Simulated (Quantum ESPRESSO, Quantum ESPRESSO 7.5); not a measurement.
**Pt(100), 5 layers against a metal electrode, stepped through the charge of the slab**

Aim: how the results for Pt(100), 5 layers against a metal electrode change with the charge of the slab.

Method: plane-wave DFT, PBE, GBRV ultrasoft pseudopotentials, in Quantum ESPRESSO 7.5.

### Step 1. Starting point

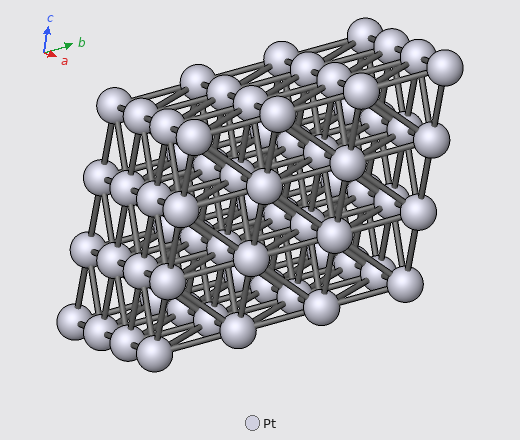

The cell as given, from the side, with the c axis up (platinum light grey). 3×3×3 cells are drawn. Some periodic images of atoms are drawn too.

Set-up: The slab is relaxed neutral, then held. ESM with bc3: vacuum below and a metal electrode about 6 Å above the top atoms. Cold smearing of 0.02 Ry. Charges are set per cell from the starting area. The slabs take the lattice constants of the bulk relaxed by the same program.

Members 2, 3, 4.5, 6, 7 and 8 took the same steps and show in the table alone.

### Step 2. Relaxing cell and ions of the reference

The bulk crystal is relaxed in cell and atoms; the members are built on its lattice constants.

The input, ref.vc.in:

```
&control
  prefix = 'ref.vc'
  outdir = './out'
  pseudo_dir = './pseudo'
  nstep = 40
  forc_conv_thr = 0.0003
  calculation = 'vc-relax'
/
&system
  ibrav = 0
  nat = 1
  ntyp = 1
  ecutwfc = 50
  ecutrho = 250
  occupations = 'smearing'
  smearing = 'mv'
  degauss = 0.02
/
&electrons
  conv_thr = 1e-09
  mixing_beta = 0.4
  electron_maxstep = 120
/
&ions
/
&cell
  press_conv_thr = 0.3
/
ATOMIC_SPECIES
  Pt  195.0840  pt_pbe_v1.4.uspp.F.UPF
CELL_PARAMETERS angstrom
  0.00000000000000 1.96000000000000 1.96000000000000
  1.96000000000000 0.00000000000000 1.96000000000000
  1.96000000000000 1.96000000000000 0.00000000000000
ATOMIC_POSITIONS crystal
  Pt  0.000000000000 0.000000000000 0.000000000000
K_POINTS automatic
  18 18 18 0 0 0
```

On the command line:

```bash
$ OMP_NUM_THREADS=1 mpirun -n 4 pw.x -nk 4 -in ref.vc.in > ref.vc.out
```

The program printed:

```text
Program PWSCF v.7.5 starts
[citation notice left out]

     Parallel version (MPI & OpenMP), running on       4 processor cores
     Number of MPI processes:                 4
     Threads/MPI process:                     1

     MPI processes distributed on     1 nodes
[...]
Current dimensions of program PWSCF are:
     Max number of different atomic species (ntypx) = 10
     Max number of k-points (npk) =  40000
     Max angular momentum in pseudopotentials (lmaxx) =  4
     Message from routine setup:
     using ibrav=0 with symmetry is DISCOURAGED, use correct ibrav instead

     K-points division:     npool     =       4
     Subspace diagonalization in iterative solution of the eigenvalue problem:
     a serial algorithm will be used

     G-vector sticks info
     --------------------
     sticks:   dense  smooth     PW     G-vecs:    dense   smooth      PW
     Sum         475     379    121                 6855     4909     941

     Using Slab Decomposition

     bravais-lattice index     =            0
     lattice parameter (alat)  =       5.2381  a.u.
     unit-cell volume          =     101.6237 (a.u.)^3
     number of atoms/cell      =            1
     number of atomic types    =            1
     number of electrons       =        16.00
     number of Kohn-Sham states=           12
     kinetic-energy cutoff     =      50.0000  Ry
     charge density cutoff     =     250.0000  Ry
     scf convergence threshold =      1.0E-09
     mixing beta               =       0.4000
     number of iterations used =            8  plain     mixing
     energy convergence thresh.=      1.0E-04
     force convergence thresh. =      3.0E-04
     press convergence thresh. =      3.0E-01
     Exchange-correlation=  SLA  PW   PBX  PBC
                           (   1   4   3   4   0   0   0)
     nstep                     =           40

     celldm(1)=   5.238054  celldm(2)=   0.000000  celldm(3)=   0.000000
     celldm(4)=   0.000000  celldm(5)=   0.000000  celldm(6)=   0.000000

     crystal axes: (cart. coord. in units of alat)
               a(1) = (   0.000000   0.707107   0.707107 )
               a(2) = (   0.707107   0.000000   0.707107 )
               a(3) = (   0.707107   0.707107   0.000000 )

     reciprocal axes: (cart. coord. in units 2 pi/alat)
               b(1) = ( -0.707107  0.707107  0.707107 )
               b(2) = (  0.707107 -0.707107  0.707107 )
               b(3) = (  0.707107  0.707107 -0.707107 )

     PseudoPot. # 1 for Pt read from file:
     ./pseudo/pt_pbe_v1.4.uspp.F.UPF
     Pseudo is Ultrasoft + core correction, Zval = 16.0
     Generated by new atomic code, or converted to UPF format
     Using radial grid of  985 points,  6 beta functions with:
                l(1) =   0
                l(2) =   0
                l(3) =   1
                l(4) =   1
                l(5) =   2
                l(6) =   2
     Q(r) pseudized with  8 coefficients,  rinner =    1.300   1.300   1.300
                                                       1.300   1.300

     atomic species   valence    mass     pseudopotential
     Pt               16.00   195.08400     Pt( 1.00)

     48 Sym. Ops., with inversion, found

   Cartesian axes

     site n.     atom                  positions (alat units)
         1        Pt     tau(   1) = (   0.0000000   0.0000000   0.0000000  )

     number of k points=   195  Marzari-Vanderbilt smearing, width (Ry)=  0.0200

     Number of k-points >= 100: set verbosity='high' to print them.

     Dense  grid:     6855 G-vectors     FFT dimensions: (  27,  27,  27)

     Smooth grid:     4909 G-vectors     FFT dimensions: (  24,  24,  24)

     Estimated max dynamical RAM per process >      17.74 MB

     Estimated total dynamical RAM >      65.95 MB

     Initial potential from superposition of free atoms

     starting charge      15.5000, renormalised to      16.0000

     negative rho (up, down):  1.911E-01 0.000E+00
     Starting wfcs are   12 randomized atomic wfcs

     total cpu time spent up to now is        0.7 secs

     per-process dynamical memory:    16.8 Mb

     Self-consistent Calculation

     iteration #  1     ecut=    50.00 Ry     beta= 0.40
     Davidson diagonalization with overlap
     ethr =  1.00E-02,  avg # of iterations =  4.5

     negative rho (up, down):  1.811E-01 0.000E+00

     total cpu time spent up to now is        1.4 secs

     total energy              =    -210.60363711 Ry
     estimated scf accuracy    <       0.72125472 Ry

     iteration #  2     ecut=    50.00 Ry     beta= 0.40
[...]
negative rho (up, down):  1.793E-01 0.000E+00

[...]
total energy              =    -210.69054647 Ry
     estimated scf accuracy    <       0.02212487 Ry

     iteration #  3     ecut=    50.00 Ry     beta= 0.40
[...]
negative rho (up, down):  1.786E-01 0.000E+00

[...]
total energy              =    -210.69495324 Ry
     estimated scf accuracy    <       0.00117710 Ry

     iteration #  4     ecut=    50.00 Ry     beta= 0.40
[...]
negative rho (up, down):  1.785E-01 0.000E+00

[...]
total energy              =    -210.69500199 Ry
     estimated scf accuracy    <       0.00040287 Ry

     iteration #  5     ecut=    50.00 Ry     beta= 0.40
[...]
negative rho (up, down):  1.785E-01 0.000E+00

[...]
total energy              =    -210.69509007 Ry
     estimated scf accuracy    <       0.00000079 Ry

     iteration #  6     ecut=    50.00 Ry     beta= 0.40
[...]
negative rho (up, down):  1.785E-01 0.000E+00

[...]
total energy              =    -210.69509062 Ry
     estimated scf accuracy    <       0.00000012 Ry

     iteration #  7     ecut=    50.00 Ry     beta= 0.40
[...]
negative rho (up, down):  1.785E-01 0.000E+00

[...]
total energy              =    -210.69509070 Ry
     estimated scf accuracy    <       0.00000002 Ry

     iteration #  8     ecut=    50.00 Ry     beta= 0.40
[...]
negative rho (up, down):  1.785E-01 0.000E+00

[...]
End of self-consistent calculation

     Number of k-points >= 100: set verbosity='high' to print the bands.

     the Fermi energy is    22.6278 ev

!    total energy              =    -210.69509073 Ry
     estimated scf accuracy    <          4.3E-11 Ry
     smearing contrib. (-TS)   =      -0.00048502 Ry
[...]
The total energy is F=E-TS. E is the sum of the following terms:
     one-electron contribution =     -23.57605738 Ry
     hartree contribution      =      25.64334862 Ry
     xc contribution           =     -56.88086758 Ry
     ewald contribution        =    -155.88196395 Ry

     convergence has been achieved in   6 iterations

     negative rho (up, down):  1.794E-01 0.000E+00

     Forces acting on atoms (cartesian axes, Ry/au):

     atom    1 type  1   force =     0.00000000    0.00000000    0.00000000

     Total force =     0.000000     Total SCF correction =     0.000000

     Computing stress (Cartesian axis) and pressure

     negative rho (up, down):  1.794E-01 0.000E+00
          total   stress  (Ry/bohr**3)                   (kbar)     P=      -34.29
  -0.00023313  -0.00000000  -0.00000000          -34.29       -0.00       -0.00
  -0.00000000  -0.00023313   0.00000000           -0.00      -34.29        0.00
   0.00000000  -0.00000000  -0.00023313            0.00       -0.00      -34.29

     Energy error            =      9.6E-04 Ry
     Gradient error          =      0.0E+00 Ry/Bohr
     Cell gradient error     =      3.4E+01 kbar

     number of scf cycles    =   2
     number of bfgs steps    =   1

     enthalpy           old  =    -210.6950907321 Ry
     enthalpy           new  =    -210.6960547961 Ry

     CASE: enthalpy          _new < enthalpy          _old

     new trust radius        =       0.0089598959 bohr
     new conv_thr            =            1.0E-11 Ry

     new unit-cell volume =    105.33890 a.u.^3 (    15.60961 Ang^3 )
     density =     20.75289 g/cm^3

CELL_PARAMETERS (angstrom)
  -0.000000000   1.983599823   1.983599823
   1.983599823  -0.000000000   1.983599823
   1.983599823   1.983599823  -0.000000000

ATOMIC_POSITIONS (crystal)
Pt               0.0000000000        0.0000000000        0.0000000000

[...]
NEW-OLD atomic charge density approx. for the potential
     New effective cutoffs (rho, wfc):  243.74   48.81

     negative rho (up, down):  1.791E-01 0.000E+00

     total cpu time spent up to now is        8.9 secs

     per-process dynamical memory:    24.0 Mb

     Self-consistent Calculation

     iteration #  1     ecut=    50.00 Ry     beta= 0.40
     Davidson diagonalization with overlap
     ethr =  1.00E-06,  avg # of iterations =  3.1

     Threshold (ethr) on eigenvalues was too large:
     Diagonalizing with lowered threshold

     Davidson diagonalization with overlap
     ethr =  8.95E-08,  avg # of iterations =  1.0

     negative rho (up, down):  1.792E-01 0.000E+00

     total cpu time spent up to now is       10.0 secs

     total energy              =    -210.69622846 Ry
     estimated scf accuracy    <       0.00001410 Ry

[...]
iteration #  6     ecut=    50.00 Ry     beta= 0.40
[...]
negative rho (up, down):  1.792E-01 0.000E+00

[...]
End of self-consistent calculation

     Number of k-points >= 100: set verbosity='high' to print the bands.

     the Fermi energy is    21.5581 ev

!    total energy              =    -210.69623111 Ry
     estimated scf accuracy    <          4.9E-12 Ry
     smearing contrib. (-TS)   =      -0.00050585 Ry
     internal energy E=F+TS    =    -210.69572526 Ry

     The total energy is F=E-TS. E is the sum of the following terms:
     one-electron contribution =     -22.58122106 Ry
     hartree contribution      =      25.34126355 Ry
     xc contribution           =     -56.89486485 Ry
     ewald contribution        =    -156.56090290 Ry

     convergence has been achieved in   6 iterations

     negative rho (up, down):  1.792E-01 0.000E+00

     Forces acting on atoms (cartesian axes, Ry/au):

     atom    1 type  1   force =     0.00000000    0.00000000    0.00000000

     Total force =     0.000000     Total SCF correction =     0.000000

     Computing stress (Cartesian axis) and pressure

     negative rho (up, down):  1.792E-01 0.000E+00
          total   stress  (Ry/bohr**3)                   (kbar)     P=       -2.73
  -0.00001858   0.00000000   0.00000000           -2.73        0.00        0.00
   0.00000000  -0.00001858   0.00000000            0.00       -2.73        0.00
  -0.00000000   0.00000000  -0.00001858           -0.00        0.00       -2.73

     Energy error            =      1.8E-04 Ry
     Gradient error          =      0.0E+00 Ry/Bohr
     Cell gradient error     =      2.7E+00 kbar

     number of scf cycles    =   3
     number of bfgs steps    =   2

     enthalpy           old  =    -210.6960547961 Ry
     enthalpy           new  =    -210.6962311133 Ry

     CASE: enthalpy          _new < enthalpy          _old

     new trust radius        =       0.0007668842 bohr
     new conv_thr            =            1.0E-11 Ry

     new unit-cell volume =    105.22088 a.u.^3 (    15.59213 Ang^3 )
     density =     20.77617 g/cm^3

CELL_PARAMETERS (angstrom)
  -0.000000000   1.982858752   1.982858752
   1.982858752  -0.000000000   1.982858752
   1.982858752   1.982858752  -0.000000000

ATOMIC_POSITIONS (crystal)
Pt               0.0000000000        0.0000000000        0.0000000000

[...]
NEW-OLD atomic charge density approx. for the potential
     New effective cutoffs (rho, wfc):  243.92   48.85

     negative rho (up, down):  1.792E-01 0.000E+00

     total cpu time spent up to now is       12.7 secs

     per-process dynamical memory:    24.0 Mb

[...]
!    total energy              =    -210.69623216 Ry
[...]
Total force =     0.000000     Total SCF correction =     0.000000
[...]
Self-consistent Calculation

     iteration #  1     ecut=    50.00 Ry     beta= 0.40
     Davidson diagonalization with overlap
     ethr =  1.00E-06,  avg # of iterations = 11.4

     negative rho (up, down):  1.818E-01 0.000E+00

     total cpu time spent up to now is       16.9 secs

     total energy              =    -210.59035520 Ry
     estimated scf accuracy    <       0.77193428 Ry

[...]
iteration #  9     ecut=    50.00 Ry     beta= 0.40
[...]
negative rho (up, down):  1.791E-01 0.000E+00

[...]
End of self-consistent calculation

     Number of k-points >= 100: set verbosity='high' to print the bands.

     the Fermi energy is    21.5909 ev

!    total energy              =    -210.69627106 Ry
     estimated scf accuracy    <          2.5E-12 Ry
     smearing contrib. (-TS)   =      -0.00050511 Ry
     internal energy E=F+TS    =    -210.69576595 Ry

     The total energy is F=E-TS. E is the sum of the following terms:
     one-electron contribution =     -22.49568724 Ry
     hartree contribution      =      25.31543055 Ry
     xc contribution           =     -56.89609356 Ry
     ewald contribution        =    -156.61941571 Ry

     convergence has been achieved in   9 iterations

     negative rho (up, down):  1.791E-01 0.000E+00

     Forces acting on atoms (cartesian axes, Ry/au):

     atom    1 type  1   force =     0.00000000    0.00000000    0.00000000

     Total force =     0.000000     Total SCF correction =     0.000000

     Computing stress (Cartesian axis) and pressure

     negative rho (up, down):  1.791E-01 0.000E+00
          total   stress  (Ry/bohr**3)                   (kbar)     P=        0.64
   0.00000434  -0.00000000  -0.00000000            0.64       -0.00       -0.00
  -0.00000000   0.00000434  -0.00000000           -0.00        0.64       -0.00
  -0.00000000  -0.00000000   0.00000434           -0.00       -0.00        0.64

[...]
=------------------------------------------------------------------------------=
   JOB DONE.
=------------------------------------------------------------------------------=
```

Wall time 22 s (4 MPI ranks of Arm Neoverse V1, shared host); peak memory 0.22 GiB.

Step by step:

```tsv
step	energy less that of the first step (eV)	largest force (eV/Å)	volume (Å³)
1	0.0000	0.0000	15.06
2	-0.0131	0.0000	15.81
3	-0.0155	0.0000	15.61
4	-0.0155	0.0000	15.59
5	-0.0161	0.0000	15.59
```

```tsv
conventional cell, symmetrised	before	after	change
a (Å)	3.920	3.966	+1.2 %
b (Å)	3.920	3.966	+1.2 %
c (Å)	3.920	3.966	+1.2 %
volume (Å³/atom)	15.06	15.59	+3.5 %
```

The relaxed structure:

```
CELL_PARAMETERS angstrom
0.00000 1.98286 1.98286
1.98286 0.00000 1.98286
1.98286 1.98286 0.00000
ATOMIC_POSITIONS crystal
Pt 0.00000 0.00000 0.00000
```

 The last row is no step: it is a fresh SCF in the final cell with a new plane-wave basis, -1 meV from the row before.

This step gave:

```
free energy  : -2866.6688 eV
Fermi energy : 21.59 eV
```

[end of part 1 of 4]

[Logs are printed without paths, hosts, clocks, repeated set-up lines and the standing remarks that a program may print on its own settings, such as how far it seeks lower states.]

[Hosts, paths, dates, database ids (printed as entryN), source tags and the programs' standing remarks are cut or masked in the printed files.]

[Maps of the electrostatic potential energy from the unnamed code leave out the sawtooth potential of an applied field or a dipole correction, so their vacuum need not be flat; planar profiles and work functions include it.]
